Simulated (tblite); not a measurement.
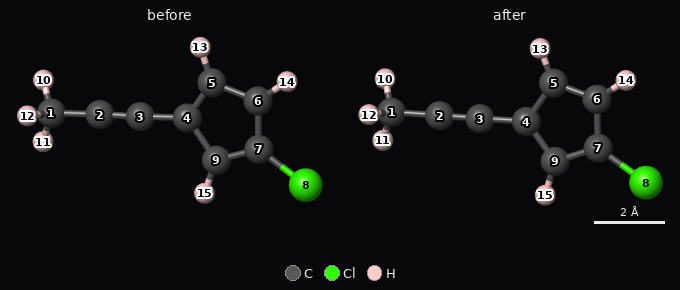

The structure of C$_{8}$H$_{6}$Cl (multiplicity 2) before (left) and after (right) a relaxation, at one scale.

Style: ball-and-stick. Shown at a tilt.

All numbers below come from tblite 0.8.0, GFN2-xTB geometry optimisation, gas phase. 

What changed between the two?

Answer. The atom that moves furthest after the best rigid fit is C4 (0.11 Å). By element the largest moves are C 0.11 Å, Cl 0.07 Å, H 0.07 Å. Among the contacts that change: C4–C5 1.332 → 1.450 Å, C5–C6 1.439 → 1.354 Å, C4–C9 1.468 → 1.407 Å, C7–C9 1.339 → 1.378 Å. Bond angles that change, for instance: C4–C5–H13 127.5° → 124.2°, C3–C4–C9 123.5° → 126.7°, C6–C7–C9 107.3° → 109.7°. Over 41 geometry steps the energy falls by 35.2 kJ/mol. The run took 0.29 s on 1 thread of Arm Neoverse V1, with other jobs on the host.
